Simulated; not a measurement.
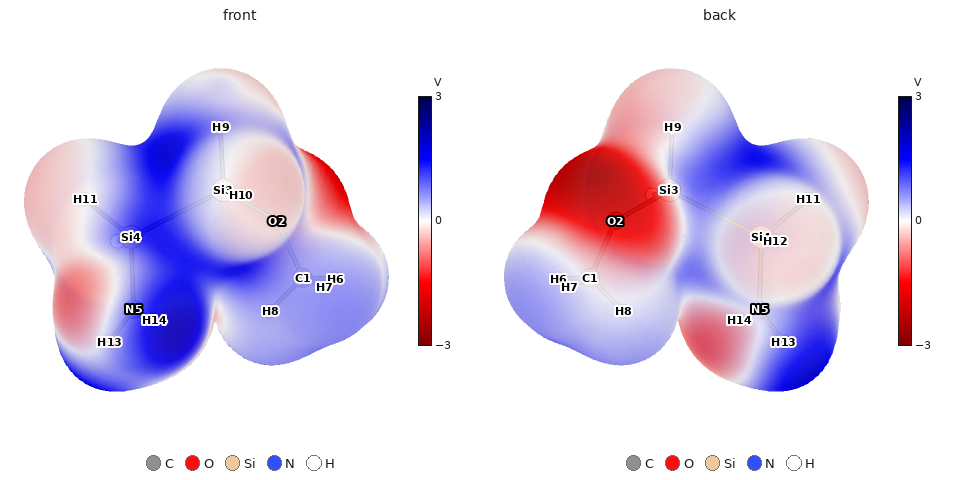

CH9NOSi2 (SMILES CO[SiH2][SiH2]N). The molecular electrostatic potential painted on the density surface at 0.002 e/bohr³, seen from the front and from behind; red is negative and blue positive.

Theory: RHF/6-31G.

```yaml
atoms:
  - { symbol: C, position_ang: [-0.8795, 2.0669, 0.5347] }
  - { symbol: O, position_ang: [0.1796, 1.3889, 1.1965] }
  - { symbol: Si, position_ang: [1.3246, 0.2482, 0.6356] }
  - { symbol: Si, position_ang: [0.2822, -1.7769, -0.0389] }
  - { symbol: N, position_ang: [-0.6621, -1.5070, -1.5109] }
  - { symbol: H, position_ang: [-1.3701, 2.6928, 1.2629] }
  - { symbol: H, position_ang: [-0.5002, 2.6902, -0.2684] }
  - { symbol: H, position_ang: [-1.5983, 1.3661, 0.1253] }
  - { symbol: H, position_ang: [2.2586, 0.0107, 1.7680] }
  - { symbol: H, position_ang: [2.0905, 0.8313, -0.5162] }
  - { symbol: H, position_ang: [1.3554, -2.8153, -0.1954] }
  - { symbol: H, position_ang: [-0.6533, -2.2697, 1.0149] }
  - { symbol: H, position_ang: [-1.4768, -2.0354, -1.7245] }
  - { symbol: H, position_ang: [-0.3635, -0.9202, -2.2550] }
```

Question: Where is the surface potential most negative and most positive?

Answer: The most negative region (about −2.4 V) lies over O2, the most positive (about +1.8 V) over Si3, H13 and H14. O2 is a likely acceptor of a hydrogen bond.

Timing: the run behind this (14 atoms in its input) took 28 s (wall time) on one thread of Intel Xeon 6975P-C (Granite Rapids), with a peak memory of 0.16 GiB. The command was `dft run input.yaml --threads 1 --pin off --max-ram 2048MiB --backend cpu --events-out ev --progress --plain --runs-dir out`. The host was shared, and the program was a development build.
